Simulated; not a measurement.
Molecular dynamics, with input and output: Si2H6OF2 (part 1 of 3)

Si2H6OF2, computed with RKS BHLYP-D4/def2-SVP.

It belongs to a series of runs on one base structure; here: dynamics from the highest image of the converged band.

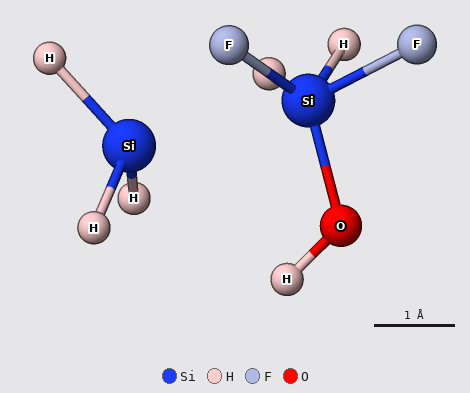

*The structure as given in the input (ball-and-stick view, seen at a tilt).*

Bond lengths as drawn: F–Si 1.61 Å, H–O 0.95 Å, H–Si 1.48 to 1.71 Å and O–Si 1.62 Å.

Input file:
```yaml
crystal:
  periodic: [false, false, false]
  atoms:
    - { symbol: Si, position_ang: [0.037255, -0.109021, 0.128321] }
    - { symbol: H, position_ang: [-0.453977, 0.14623, 1.741038] }
    - { symbol: F, position_ang: [1.484128, 0.300519, -0.445203] }
    - { symbol: F, position_ang: [-0.687195, 1.310671, -0.086678] }
    - { symbol: O, position_ang: [-0.966219, -1.094573, -0.682712] }
    - { symbol: H, position_ang: [-0.689811, -1.978885, -0.905423] }
    - { symbol: Si, position_ang: [1.380585, -2.126039, 1.098916] }
    - { symbol: H, position_ang: [0.671986, -3.081133, 1.992991] }
    - { symbol: H, position_ang: [1.584804, -2.809159, -0.207594] }
    - { symbol: H, position_ang: [2.698292, -1.790652, 1.686344] }
    - { symbol: H, position_ang: [0.197651, -0.615257, 1.620602] }
basis:
  gaussian: { orbitals: def2-SVP }
hamiltonian:
  xc: { name: BHLYP }
  dispersion: d4
md:
  timestep: 0.5
  n_steps: 200
  ensemble: nve
  temperature: 300.0
  initial_velocities: maxwell_boltzmann
  seed: 5320
```

Machine: 4 threads of Arm Neoverse V1, 24 GiB of memory available, shared host.

Run as:
```bash
dft run input.yaml --threads 4 --pin off --max-ram 5120MiB --backend cpu --events-out ev --progress --plain --runs-dir out
```

The program's output:
```
Engine: dft, aarch64-unknown-linux-gnu
Functional definition: BHLYP
  parameter a = 0.5
  exchange = (1 - a)*b88_x + a*exact_x
  correlation = lyp_c
1090 factors; integrals over basis functions are off by at most 3.3e-4 eV
mean field evaluation 1: about -23315.6505 eV, gradient 5.3e1 eV
mean field evaluation 2: about -23314.4915 eV, gradient 6.0e1 eV
mean field evaluation 4: about -23320.3530 eV, gradient 1.7e0 eV
mean field evaluation 8: about -23320.3576 eV, gradient 5.5e-2 eV
mean field -23320.35762836 eV, -857.0073357361 hartree, gradient 8.0e-5 eV, S^2 0.000000; 0 other end points of the search recorded, 0 dependent functions left out
the calculation of the forces begins
reference -23320.35779854 eV, -857.0073419902 hartree; 30, 30 occupied and 78, 78 virtual orbitals, 1090 factors
md step     0: t =     0.00 fs  T =   300.0 K  F+E_penalty+E_count = -23320.64871892 eV  E_kin = 0.349002 eV  conserved = -23320.29971693 eV  (24 SCF iters)
these checks for a lower state are left out or cut short: starts, cluster_reference, orbital_swaps, neighbouring_geometries, increment
1090 factors; integrals over basis functions are off by at most 3.3e-4 eV
mean field evaluation 16: about -23320.3521 eV, gradient 8.2e-1 eV
mean field -23320.35420733 eV, -857.0072100154 hartree, gradient 2.4e-5 eV, S^2 0.000000; 0 other end points of the search recorded, 0 dependent functions left out
the calculation of the forces begins
reference -23320.35437754 eV, -857.0072162707 hartree; 30, 30 occupied and 78, 78 virtual orbitals, 1090 factors
md step     1: t =     0.50 fs  T =   297.1 K  F+E_penalty+E_count = -23320.64534805 eV  E_kin = 0.345672 eV  conserved = -23320.29967629 eV  (25 SCF iters, 3 dispersion substeps)
[... from here on the SCF iterations and repeated set-up lines of each step are left out, up to the last step ...]
md step     2: t =     1.00 fs  T =   289.1 K  F+E_penalty+E_count = -23320.63586356 eV  E_kin = 0.336295 eV  conserved = -23320.29956848 eV  (24 SCF iters, 3 dispersion substeps)
md step     3: t =     1.50 fs  T =   277.2 K  F+E_penalty+E_count = -23320.62194114 eV  E_kin = 0.322519 eV  conserved = -23320.29942243 eV  (25 SCF iters, 3 dispersion substeps)
md step     4: t =     2.00 fs  T =   263.5 K  F+E_penalty+E_count = -23320.60585778 eV  E_kin = 0.306583 eV  conserved = -23320.29927460 eV  (25 SCF iters, 3 dispersion substeps)
md step     5: t =     2.50 fs  T =   249.9 K  F+E_penalty+E_count = -23320.58992307 eV  E_kin = 0.290766 eV  conserved = -23320.29915699 eV  (24 SCF iters, 3 dispersion substeps)
md step     6: t =     3.00 fs  T =   238.0 K  F+E_penalty+E_count = -23320.57597727 eV  E_kin = 0.276889 eV  conserved = -23320.29908801 eV  (25 SCF iters, 3 dispersion substeps)
md step     7: t =     3.50 fs  T =   228.7 K  F+E_penalty+E_count = -23320.56510205 eV  E_kin = 0.266033 eV  conserved = -23320.29906891 eV  (25 SCF iters, 3 dispersion substeps)
md step     8: t =     4.00 fs  T =   222.2 K  F+E_penalty+E_count = -23320.55760894 eV  E_kin = 0.258525 eV  conserved = -23320.29908426 eV  (25 SCF iters, 3 dispersion substeps)
md step     9: t =     4.50 fs  T =   218.5 K  F+E_penalty+E_count = -23320.55327586 eV  E_kin = 0.254164 eV  conserved = -23320.29911188 eV  (25 SCF iters, 3 dispersion substeps)
md step    10: t =     5.00 fs  T =   217.1 K  F+E_penalty+E_count = -23320.55168964 eV  E_kin = 0.252556 eV  conserved = -23320.29913350 eV  (24 SCF iters, 3 dispersion substeps)
md step    11: t =     5.50 fs  T =   217.8 K  F+E_penalty+E_count = -23320.55251930 eV  E_kin = 0.253376 eV  conserved = -23320.29914376 eV  (25 SCF iters, 3 dispersion substeps)
md step    12: t =     6.00 fs  T =   220.4 K  F+E_penalty+E_count = -23320.55559936 eV  E_kin = 0.256452 eV  conserved = -23320.29914763 eV  (25 SCF iters, 3 dispersion substeps)
md step    13: t =     6.50 fs  T =   225.0 K  F+E_penalty+E_count = -23320.56086103 eV  E_kin = 0.261711 eV  conserved = -23320.29914976 eV  (25 SCF iters, 3 dispersion substeps)
md step    14: t =     7.00 fs  T =   231.3 K  F+E_penalty+E_count = -23320.56827409 eV  E_kin = 0.269130 eV  conserved = -23320.29914400 eV  (26 SCF iters, 3 dispersion substeps)
md step    15: t =     7.50 fs  T =   239.7 K  F+E_penalty+E_count = -23320.57794990 eV  E_kin = 0.278835 eV  conserved = -23320.29911441 eV  (24 SCF iters, 3 dispersion substeps)
md step    16: t =     8.00 fs  T =   250.4 K  F+E_penalty+E_count = -23320.59039311 eV  E_kin = 0.291345 eV  conserved = -23320.29904778 eV  (24 SCF iters, 3 dispersion substeps)
md step    17: t =     8.50 fs  T =   264.6 K  F+E_penalty+E_count = -23320.60672012 eV  E_kin = 0.307776 eV  conserved = -23320.29894379 eV  (25 SCF iters, 3 dispersion substeps)
md step    18: t =     9.00 fs  T =   283.5 K  F+E_penalty+E_count = -23320.62864839 eV  E_kin = 0.329823 eV  conserved = -23320.29882558 eV  (25 SCF iters, 3 dispersion substeps)
md step    19: t =     9.50 fs  T =   309.0 K  F+E_penalty+E_count = -23320.65815081 eV  E_kin = 0.359419 eV  conserved = -23320.29873158 eV  (26 SCF iters, 3 dispersion substeps)
md step    20: t =    10.00 fs  T =   342.3 K  F+E_penalty+E_count = -23320.69686964 eV  E_kin = 0.398168 eV  conserved = -23320.29870205 eV  (25 SCF iters, 3 dispersion substeps)
md step    21: t =    10.50 fs  T =   384.0 K  F+E_penalty+E_count = -23320.74551008 eV  E_kin = 0.446748 eV  conserved = -23320.29876189 eV  (24 SCF iters, 3 dispersion substeps)
md step    22: t =    11.00 fs  T =   433.7 K  F+E_penalty+E_count = -23320.80349328 eV  E_kin = 0.504591 eV  conserved = -23320.29890271 eV  (25 SCF iters, 3 dispersion substeps)
md step    23: t =    11.50 fs  T =   490.0 K  F+E_penalty+E_count = -23320.86911786 eV  E_kin = 0.570041 eV  conserved = -23320.29907700 eV  (25 SCF iters, 3 dispersion substeps)
md step    24: t =    12.00 fs  T =   551.1 K  F+E_penalty+E_count = -23320.94030801 eV  E_kin = 0.641100 eV  conserved = -23320.29920784 eV  (25 SCF iters, 3 dispersion substeps)
md step    25: t =    12.50 fs  T =   615.9 K  F+E_penalty+E_count = -23321.01571872 eV  E_kin = 0.716479 eV  conserved = -23320.29924006 eV  (25 SCF iters, 3 dispersion substeps)
md step    26: t =    13.00 fs  T =   684.5 K  F+E_penalty+E_count = -23321.09548478 eV  E_kin = 0.796287 eV  conserved = -23320.29919779 eV  (25 SCF iters, 3 dispersion substeps)
md step    27: t =    13.50 fs  T =   757.8 K  F+E_penalty+E_count = -23321.18079776 eV  E_kin = 0.881602 eV  conserved = -23320.29919621 eV  (25 SCF iters, 3 dispersion substeps)
md step    28: t =    14.00 fs  T =   836.2 K  F+E_penalty+E_count = -23321.27217770 eV  E_kin = 0.972830 eV  conserved = -23320.29934797 eV  (25 SCF iters, 3 dispersion substeps)
md step    29: t =    14.50 fs  T =   917.9 K  F+E_penalty+E_count = -23321.36751102 eV  E_kin = 1.067863 eV  conserved = -23320.29964829 eV  (24 SCF iters, 3 dispersion substeps)
md step    30: t =    15.00 fs  T =   998.5 K  F+E_penalty+E_count = -23321.46159027 eV  E_kin = 1.161634 eV  conserved = -23320.29995647 eV  (30 SCF iters, 3 dispersion substeps)
md step    31: t =    15.50 fs  T =  1073.1 K  F+E_penalty+E_count = -23321.54851476 eV  E_kin = 1.248408 eV  conserved = -23320.30010691 eV  (29 SCF iters, 3 dispersion substeps)
md step    32: t =    16.00 fs  T =  1139.1 K  F+E_penalty+E_count = -23321.62525895 eV  E_kin = 1.325216 eV  conserved = -23320.30004303 eV  (30 SCF iters, 3 dispersion substeps)
md step    33: t =    16.50 fs  T =  1197.4 K  F+E_penalty+E_count = -23321.69277749 eV  E_kin = 1.392948 eV  conserved = -23320.29982926 eV  (30 SCF iters, 3 dispersion substeps)
md step    34: t =    17.00 fs  T =  1250.7 K  F+E_penalty+E_count = -23321.75455741 eV  E_kin = 1.454973 eV  conserved = -23320.29958416 eV  (30 SCF iters, 3 dispersion substeps)
md step    35: t =    17.50 fs  T =  1302.3 K  F+E_penalty+E_count = -23321.81449228 eV  E_kin = 1.515071 eV  conserved = -23320.29942131 eV  (30 SCF iters, 3 dispersion substeps)
md step    36: t =    18.00 fs  T =  1354.4 K  F+E_penalty+E_count = -23321.87509545 eV  E_kin = 1.575686 eV  conserved = -23320.29940982 eV  (29 SCF iters, 3 dispersion substeps)
md step    37: t =    18.50 fs  T =  1407.1 K  F+E_penalty+E_count = -23321.93648439 eV  E_kin = 1.636933 eV  conserved = -23320.29955115 eV  (30 SCF iters, 3 dispersion substeps)
md step    38: t =    19.00 fs  T =  1458.4 K  F+E_penalty+E_count = -23321.99640239 eV  E_kin = 1.696634 eV  conserved = -23320.29976795 eV  (29 SCF iters, 3 dispersion substeps)
md step    39: t =    19.50 fs  T =  1505.6 K  F+E_penalty+E_count = -23322.05144569 eV  E_kin = 1.751523 eV  conserved = -23320.29992277 eV  (28 SCF iters, 3 dispersion substeps)
md step    40: t =    20.00 fs  T =  1546.6 K  F+E_penalty+E_count = -23322.09915868 eV  E_kin = 1.799257 eV  conserved = -23320.29990195 eV  (30 SCF iters, 3 dispersion substeps)
md step    41: t =    20.50 fs  T =  1581.7 K  F+E_penalty+E_count = -23322.13972434 eV  E_kin = 1.840005 eV  conserved = -23320.29971927 eV  (30 SCF iters, 3 dispersion substeps)
md step    42: t =    21.00 fs  T =  1612.7 K  F+E_penalty+E_count = -23322.17570093 eV  E_kin = 1.876162 eV  conserved = -23320.29953915 eV  (30 SCF iters, 3 dispersion substeps)
md step    43: t =    21.50 fs  T =  1641.9 K  F+E_penalty+E_count = -23322.20960425 eV  E_kin = 1.910074 eV  conserved = -23320.29953001 eV  (30 SCF iters, 3 dispersion substeps)
md step    44: t =    22.00 fs  T =  1669.2 K  F+E_penalty+E_count = -23322.24148600 eV  E_kin = 1.941800 eV  conserved = -23320.29968582 eV  (29 SCF iters, 3 dispersion substeps)
md step    45: t =    22.50 fs  T =  1692.7 K  F+E_penalty+E_count = -23322.26901767 eV  E_kin = 1.969178 eV  conserved = -23320.29983978 eV  (30 SCF iters, 3 dispersion substeps)
md step    46: t =    23.00 fs  T =  1710.7 K  F+E_penalty+E_count = -23322.28991588 eV  E_kin = 1.990076 eV  conserved = -23320.29984008 eV  (29 SCF iters, 3 dispersion substeps)
md step    47: t =    23.50 fs  T =  1723.1 K  F+E_penalty+E_count = -23322.30421122 eV  E_kin = 2.004541 eV  conserved = -23320.29967041 eV  (30 SCF iters, 3 dispersion substeps)
md step    48: t =    24.00 fs  T =  1732.2 K  F+E_penalty+E_count = -23322.31455525 eV  E_kin = 2.015136 eV  conserved = -23320.29941928 eV  (31 SCF iters, 3 dispersion substeps)
md step    49: t =    24.50 fs  T =  1741.3 K  F+E_penalty+E_count = -23322.32487631 eV  E_kin = 2.025677 eV  conserved = -23320.29919934 eV  (31 SCF iters, 3 dispersion substeps)
md step    50: t =    25.00 fs  T =  1753.2 K  F+E_penalty+E_count = -23322.33862734 eV  E_kin = 2.039535 eV  conserved = -23320.29909270 eV  (31 SCF iters, 3 dispersion substeps)
md step    51: t =    25.50 fs  T =  1769.4 K  F+E_penalty+E_count = -23322.35750327 eV  E_kin = 2.058376 eV  conserved = -23320.29912689 eV  (31 SCF iters, 3 dispersion substeps)
md step    52: t =    26.00 fs  T =  1789.4 K  F+E_penalty+E_count = -23322.38093655 eV  E_kin = 2.081654 eV  conserved = -23320.29928292 eV  (31 SCF iters, 3 dispersion substeps)
md step    53: t =    26.50 fs  T =  1811.1 K  F+E_penalty+E_count = -23322.40643254 eV  E_kin = 2.106955 eV  conserved = -23320.29947795 eV  (31 SCF iters, 3 dispersion substeps)
md step    54: t =    27.00 fs  T =  1832.0 K  F+E_penalty+E_count = -23322.43087308 eV  E_kin = 2.131282 eV  conserved = -23320.29959077 eV  (31 SCF iters, 3 dispersion substeps)
md step    55: t =    27.50 fs  T =  1850.5 K  F+E_penalty+E_count = -23322.45235895 eV  E_kin = 2.152814 eV  conserved = -23320.29954505 eV  (31 SCF iters, 3 dispersion substeps)
md step    56: t =    28.00 fs  T =  1867.0 K  F+E_penalty+E_count = -23322.47136546 eV  E_kin = 2.171976 eV  conserved = -23320.29938898 eV  (30 SCF iters, 3 dispersion substeps)
md step    57: t =    28.50 fs  T =  1883.1 K  F+E_penalty+E_count = -23322.48999512 eV  E_kin = 2.190706 eV  conserved = -23320.29928955 eV  (31 SCF iters, 3 dispersion substeps)
md step    58: t =    29.00 fs  T =  1899.8 K  F+E_penalty+E_count = -23322.50952972 eV  E_kin = 2.210145 eV  conserved = -23320.29938438 eV  (28 SCF iters, 3 dispersion substeps)
md step    59: t =    29.50 fs  T =  1916.0 K  F+E_penalty+E_count = -23322.52851793 eV  E_kin = 2.228903 eV  conserved = -23320.29961522 eV  (31 SCF iters, 3 dispersion substeps)
md step    60: t =    30.00 fs  T =  1928.8 K  F+E_penalty+E_count = -23322.54362277 eV  E_kin = 2.243840 eV  conserved = -23320.29978322 eV  (31 SCF iters, 3 dispersion substeps)
md step    61: t =    30.50 fs  T =  1936.5 K  F+E_penalty+E_count = -23322.55249375 eV  E_kin = 2.252750 eV  conserved = -23320.29974401 eV  (31 SCF iters, 3 dispersion substeps)
md step    62: t =    31.00 fs  T =  1939.5 K  F+E_penalty+E_count = -23322.55587626 eV  E_kin = 2.256353 eV  conserved = -23320.29952307 eV  (31 SCF iters, 3 dispersion substeps)
md step    63: t =    31.50 fs  T =  1941.0 K  F+E_penalty+E_count = -23322.55732130 eV  E_kin = 2.258076 eV  conserved = -23320.29924569 eV  (31 SCF iters, 3 dispersion substeps)
md step    64: t =    32.00 fs  T =  1944.6 K  F+E_penalty+E_count = -23322.56126467 eV  E_kin = 2.262224 eV  conserved = -23320.29904086 eV  (31 SCF iters, 3 dispersion substeps)
md step    65: t =    32.50 fs  T =  1953.0 K  F+E_penalty+E_count = -23322.57098924 eV  E_kin = 2.272004 eV  conserved = -23320.29898502 eV  (30 SCF iters, 3 dispersion substeps)
md step    66: t =    33.00 fs  T =  1967.0 K  F+E_penalty+E_count = -23322.58740975 eV  E_kin = 2.288322 eV  conserved = -23320.29908788 eV  (31 SCF iters, 3 dispersion substeps)
md step    67: t =    33.50 fs  T =  1985.3 K  F+E_penalty+E_count = -23322.60889257 eV  E_kin = 2.309593 eV  conserved = -23320.29930001 eV  (31 SCF iters, 3 dispersion substeps)
md step    68: t =    34.00 fs  T =  2005.0 K  F+E_penalty+E_count = -23322.63204161 eV  E_kin = 2.332522 eV  conserved = -23320.29951945 eV  (31 SCF iters, 3 dispersion substeps)
md step    69: t =    34.50 fs  T =  2023.2 K  F+E_penalty+E_count = -23322.65331607 eV  E_kin = 2.353693 eV  conserved = -23320.29962323 eV  (30 SCF iters, 3 dispersion substeps)
md step    70: t =    35.00 fs  T =  2038.4 K  F+E_penalty+E_count = -23322.67092355 eV  E_kin = 2.371378 eV  conserved = -23320.29954562 eV  (31 SCF iters, 3 dispersion substeps)
md step    71: t =    35.50 fs  T =  2051.4 K  F+E_penalty+E_count = -23322.68578201 eV  E_kin = 2.386423 eV  conserved = -23320.29935897 eV  (31 SCF iters, 3 dispersion substeps)
md step    72: t =    36.00 fs  T =  2064.0 K  F+E_penalty+E_count = -23322.70041189 eV  E_kin = 2.401161 eV  conserved = -23320.29925115 eV  (31 SCF iters, 3 dispersion substeps)
md step    73: t =    36.50 fs  T =  2077.5 K  F+E_penalty+E_count = -23322.71622682 eV  E_kin = 2.416875 eV  conserved = -23320.29935190 eV  (31 SCF iters, 3 dispersion substeps)
md step    74: t =    37.00 fs  T =  2090.6 K  F+E_penalty+E_count = -23322.73171973 eV  E_kin = 2.432135 eV  conserved = -23320.29958462 eV  (30 SCF iters, 3 dispersion substeps)
md step    75: t =    37.50 fs  T =  2100.7 K  F+E_penalty+E_count = -23322.74358785 eV  E_kin = 2.443849 eV  conserved = -23320.29973860 eV  (31 SCF iters, 3 dispersion substeps)
md step    76: t =    38.00 fs  T =  2106.1 K  F+E_penalty+E_count = -23322.74976796 eV  E_kin = 2.450092 eV  conserved = -23320.29967587 eV  (31 SCF iters, 3 dispersion substeps)
md step    77: t =    38.50 fs  T =  2107.8 K  F+E_penalty+E_count = -23322.75147160 eV  E_kin = 2.452043 eV  conserved = -23320.29942899 eV  (28 SCF iters, 3 dispersion substeps)
md step    78: t =    39.00 fs  T =  2109.1 K  F+E_penalty+E_count = -23322.75270517 eV  E_kin = 2.453562 eV  conserved = -23320.29914295 eV  (31 SCF iters, 3 dispersion substeps)
md step    79: t =    39.50 fs  T =  2113.8 K  F+E_penalty+E_count = -23322.75806480 eV  E_kin = 2.459103 eV  conserved = -23320.29896171 eV  (30 SCF iters, 3 dispersion substeps)
md step    80: t =    40.00 fs  T =  2124.5 K  F+E_penalty+E_count = -23322.77047945 eV  E_kin = 2.471520 eV  conserved = -23320.29895951 eV  (31 SCF iters, 3 dispersion substeps)
md step    81: t =    40.50 fs  T =  2141.2 K  F+E_penalty+E_count = -23322.79001439 eV  E_kin = 2.490889 eV  conserved = -23320.29912564 eV  (31 SCF iters, 3 dispersion substeps)
md step    82: t =    41.00 fs  T =  2161.6 K  F+E_penalty+E_count = -23322.81401241 eV  E_kin = 2.514632 eV  conserved = -23320.29938012 eV  (31 SCF iters, 3 dispersion substeps)
md step    83: t =    41.50 fs  T =  2182.3 K  F+E_penalty+E_count = -23322.83836421 eV  E_kin = 2.538767 eV  conserved = -23320.29959766 eV  (30 SCF iters, 3 dispersion substeps)
md step    84: t =    42.00 fs  T =  2200.4 K  F+E_penalty+E_count = -23322.85948836 eV  E_kin = 2.559832 eV  conserved = -23320.29965663 eV  (30 SCF iters, 3 dispersion substeps)
md step    85: t =    42.50 fs  T =  2214.9 K  F+E_penalty+E_count = -23322.87622409 eV  E_kin = 2.576708 eV  conserved = -23320.29951622 eV  (24 SCF iters, 3 dispersion substeps)
md step    86: t =    43.00 fs  T =  2227.3 K  F+E_penalty+E_count = -23322.89041756 eV  E_kin = 2.591133 eV  conserved = -23320.29928461 eV  (25 SCF iters, 3 dispersion substeps)
```

Timing: the BHLYP-D4/def2-SVP dynamics run behind this (11 atoms in its input) took 4.6 min (wall time) on 4 threads of Arm Neoverse V1. The machine was shared with other jobs. The program was a development build.
